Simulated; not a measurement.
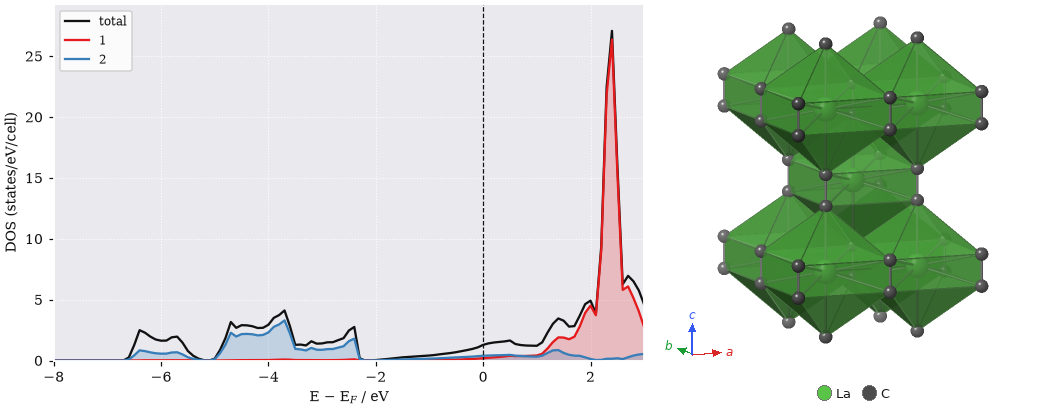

Density of states, beside the structure. Energies are counted from the Fermi level. The partial curves are projected on Löwdin-orthogonalised atomic shells.

System: LaC₂, space group I4/mmm (No. 139), 3 atoms in the cell, CaC2 type.

Level of theory: DFT PBE, scalar-relativistic, plane waves, PAW, no spin polarisation, 6×6×6 k mesh, 420 eV cutoff.

Assign each number in the legend. The candidates: C 2p, La 4f.

Answer. 1 is La 4f; 2 is C 2p.

Metal or insulator, and how many states lie at the Fermi level?

Answer. It is a metal. The density of states at the Fermi level is about 1.2 per eV and cell (mean within 0.25 eV), or 0.41 per atom.

The PBE single point behind this (3 atoms in its input) needed 1.7 s (wall time) on 4 threads of AMD EPYC 7R43 (Zen 3), with a peak memory of 0.4 GiB. The host was shared with other jobs. The program was a development build.
